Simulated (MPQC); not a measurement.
# CH3BO (SMILES B1CO1): levels of theory compared

Wanted: a comparison of 6 runs (HF/STO-3G, HF/3-21G, HF/def2-SVP, B3LYP/6-31G, PBE/6-31G**, PBE0/def2-SVP) of CH3BO. 

The calculation is run with MPQC 2.3.1.

## 1. Starting point

CH3BO: 6 atoms, total charge 0, spin state singlet. As SMILES, `B1CO1`. Geometry: relaxed at GFN2-xTB.

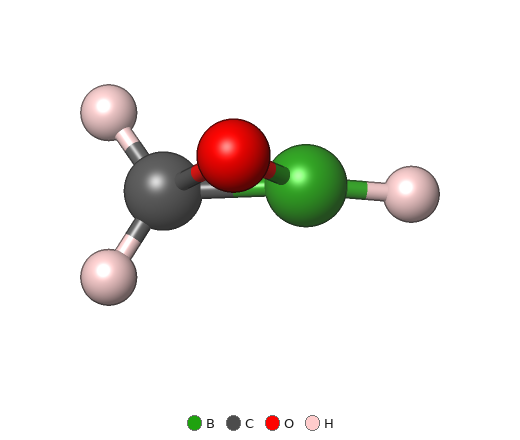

Viewed from a chosen angle; boron green, carbon dark grey, oxygen red, hydrogen pink.

## 2. Energy and gradient at HF/STO-3G (run 1)

Input file input.in:

```
% CH3BO
molecule<Molecule>: (
  symmetry = c1
  unit = angstrom
  { atoms geometry } = {
    B  [ -0.682570      -0.407440      -0.389400 ]
    C  [ 0.560170       0.141800       0.278330 ]
    O  [ -0.648100       0.874510      -0.100850 ]
    H  [ -1.369620      -1.199510      -0.861910 ]
    H  [ 1.430620       0.468970      -0.276770 ]
    H  [ 0.709490       0.121670       1.350610 ]
  }
)
basis<GaussianBasisSet>: (
  name = "STO-3G"
  molecule = $:molecule
  basisdir = "."
  puream = yes
)
mpqc: (
  checkpoint = no
  savestate = no
  restart = no
  do_energy = yes
  do_gradient = yes
  optimize = no
  mole<CLHF>: (
    molecule = $:molecule
    basis = $:basis
    total_charge = 0
    memory = 1000000000
    print_evals = yes
    print_npa = yes
    maxiter = 120
    value_accuracy = 1e-08
    guess_wavefunction<CLHF>: (
      molecule = $:molecule
      total_charge = 0
      memory = 1000000000
      value_accuracy = 1e-3
      basis<GaussianBasisSet>: (
        name = "STO-2G"
        molecule = $:molecule
      )
    )
  )
)
```

The basis set STO-3G is read from a file made from the Basis Set Exchange's data (not shown).

On the command line:

```sh
$ mpqc input.in > input.out
```

The program printed:

```text
MPQC: Massively Parallel Quantum Chemistry
[...]
      CLSCF::init: total charge = 0
[...]
      nbasis = 18
[...]
      iter     1 energy = -132.7665512653 delta = 4.04904e-01
[...]
  LUMO is    12   A =   0.292267
  total scf energy = -137.3456364953
[...]
Value of the MolecularEnergy: -137.3456364953
  Gradient of the MolecularEnergy:
      1   -0.0039429150
      2    0.0122650287
      3    0.0008224376
      4    0.0062524875
      5   -0.0069189301
      6    0.0014686590
      7    0.0061623987
      8   -0.0132747020
      9   -0.0001116691
     10    0.0000948480
     11   -0.0001608594
     12    0.0000400398
[...]
      symmetry = c1
[...]
```

Wall time 0.18 s (1 thread of Arm Neoverse V1, shared host).

## 3. Energy and forces at HF/3-21G (run 2)

Input file job.in:

```
% emacs should use -*- KeyVal -*- mode
molecule<Molecule>: (
    symmetry = c1
    unit = bohr
    { atoms geometry } = {
        B  [ -1.28987036    -0.76995001    -0.73585935 ]
        C  [ 1.05856788     0.26796316     0.52596747 ]
        O  [ -1.22473150     1.65258439    -0.19057888 ]
        H  [ -2.58820669    -2.26674538    -1.62877384 ]
        H  [ 2.70347999     0.88622486    -0.52301950 ]
        H  [ 1.34074179     0.22992298     2.55228300 ]
    }
)
basis<GaussianBasisSet>: (
    name = "3-21G"
    molecule = $:molecule
    basisdir = "."
    puream = yes
)
mpqc: (
    checkpoint = no
    savestate = no
    restart = no
    do_energy = yes
    do_gradient = yes
    optimize = no
    mole<CLHF>: (
        molecule = $:molecule
        basis = $:basis
        total_charge = 0
        memory = 1000000000
        print_evals = yes
        print_npa = yes
        maxiter = 120
        value_accuracy = 1e-08
        guess_wavefunction<CLHF>: (
            molecule = $:molecule
            total_charge = 0
            memory = 1000000000
            value_accuracy = 1e-3
            basis<GaussianBasisSet>: (
                name = "STO-2G"
                molecule = $:molecule
            )
        )
    )
)
```

The basis set 3-21G is read from a file made from the Basis Set Exchange's data (not shown).

On the command line:

```sh
$ mpqc job.in > job.out
```

The program printed:

```text
MPQC: Massively Parallel Quantum Chemistry
[...]
      CLSCF::init: total charge = 0
[...]
      nbasis = 18
[...]
      iter     1 energy = -132.7665511902 delta = 4.04904e-01
[...]
  LUMO is    12   A =   0.140910
  total scf energy = -138.3477545406
[...]
Value of the MolecularEnergy: -138.3477545406
  Gradient of the MolecularEnergy:
      1   -0.0011754792
      2    0.0405388335
      3    0.0080866214
      4   -0.0473359260
      5    0.0080357144
      6   -0.0191246842
      7    0.0369416499
      8   -0.0637348089
      9    0.0027712143
     10    0.0082802272
     11    0.0070721040
     12    0.0051978852
[...]
      symmetry = c1
[...]
```

It took 0.85 s on 1 thread of Arm Neoverse V1, shared host.

Runs 3 to 5 aren't shown in full; the table further down has their settings and results.

## 4. Energy and forces at PBE0/def2-SVP (run 6)

Input file mol.in:

```
% CH3BO
molecule<Molecule>: (
   symmetry = c1
   unit = bohr
   { atoms geometry } = {
      B  [ -1.28987036 -0.76995001 -0.73585935 ]
      C  [ 1.05856788 0.26796316 0.52596747 ]
      O  [ -1.22473150 1.65258439 -0.19057888 ]
      H  [ -2.58820669 -2.26674538 -1.62877384 ]
      H  [ 2.70347999 0.88622486 -0.52301950 ]
      H  [ 1.34074179 0.22992298 2.55228300 ]
   }
)
basis<GaussianBasisSet>: (
   name = "def2-SVP"
   molecule = $:molecule
   basisdir = "."
   puream = yes
)
mpqc: (
   checkpoint = no
   savestate = no
   restart = no
   do_energy = yes
   do_gradient = yes
   optimize = no
   mole<CLKS>: (
      molecule = $:molecule
      basis = $:basis
      total_charge = 0
      memory = 1000000000
      print_evals = yes
      print_npa = yes
      maxiter = 120
      value_accuracy = 1e-08
      functional<SumDenFunctional>: (
         a0 = 0.25
         coefs = [ 0.75 1 ]
         funcs: [ <PBEXFunctional>: () <PBECFunctional>: () ]
      )
      integrator<RadialAngularIntegrator>: ( grid = xfine )
      guess_wavefunction<CLHF>: (
         molecule = $:molecule
         total_charge = 0
         memory = 1000000000
         value_accuracy = 1e-3
         basis<GaussianBasisSet>: (
            name = "STO-3G"
            molecule = $:molecule
         )
      )
   )
)
```

The basis set def2-SVP is read from a file made from the Basis Set Exchange's data (not shown).

On the command line:

```sh
$ mpqc mol.in > mol.out
```

The program printed:

```text
MPQC: Massively Parallel Quantum Chemistry
[...]
      CLSCF::init: total charge = 0
[...]
      nbasis = 18
[...]
      iter     1 energy = -136.8271314391 delta = 4.05796e-01
[...]
  Integrated electron density error = 0.000723012378
  iter     1 energy = -139.5165032845 delta = 1.15774e-01
  Integrated electron density error = 0.000056126586
  iter     2 energy = -139.6412045909 delta = 2.95916e-02
[...]
  Integrated electron density error = -0.000000866863
  iter    11 energy = -139.6891318523 delta = 1.91839e-07
  Integrated electron density error = -0.000000866863
  iter    12 energy = -139.6891318523 delta = 4.43325e-08
  Integrated electron density error = -0.000000866863
  iter    13 energy = -139.6891318523 delta = 1.45394e-08
[...]
  LUMO is    12   A =  -0.007001
  total scf energy = -139.6891318523
[...]
  Integrated electron density error = -0.000000869180
  Total Gradient:
[...]
Value of the MolecularEnergy: -139.6891318523
  Gradient of the MolecularEnergy:
      1   -0.0178163694
      2   -0.0039819363
      3   -0.0087601825
      4   -0.0025222697
      5    0.0030471507
      6   -0.0003256723
      7    0.0138262923
      8   -0.0152012450
      9    0.0028705605
     10    0.0168756657
     11    0.0146988214
     12    0.0106200090
[...]
        symmetry = c1
[...]
```

It took 33 s on 1 thread of Arm Neoverse V1, shared host; peak memory 0.21 GiB.

## 5. All runs side by side

```tsv
run	level	starting guess	integration grid	energy (Eh)	HOMO energy (eV)	LUMO energy (eV)	HOMO–LUMO gap (eV)	wall time
1	HF/STO-3G	STO-2G	–	-137.345636	-9.61	7.95	17.56	0.18 s
2	HF/3-21G	STO-2G	–	-138.347755	-11.36	3.83	15.20	0.85 s
3	HF/def2-SVP	STO-3G	–	-139.029176	-11.43	3.48	14.90	4.8 s
4	B3LYP/6-31G	MINI (Huzinaga)	xfine	-139.904329	-7.75	-0.33	7.43	11 s
5	PBE/6-31G** (spherical functions)	STO-3G	xfine	-139.781356	-6.43	-0.96	5.48	34 s
6	PBE0/def2-SVP	STO-3G	xfine	-139.689132	-8.10	-0.19	7.91	33 s
```

## 6. What came out

```
                       quantity          value
            run 6: total energy  -139.68913 Eh
             run 6: HOMO energy       -8.10 eV
             run 6: LUMO energy       -0.19 eV
           run 6: HOMO–LUMO gap        7.91 eV
run 6: largest force on an atom     1.274 eV/Å
```

What this shows: The HOMO–LUMO gap runs from 5.48 eV (PBE/6-31G**) to 17.56 eV (HF/STO-3G). The two ends differ in method and basis. Totals of different functionals can't be ranked against each other. In run 1 the basis is minimal, so the values are rough. All runs together took 84 s, the longest 34 s.
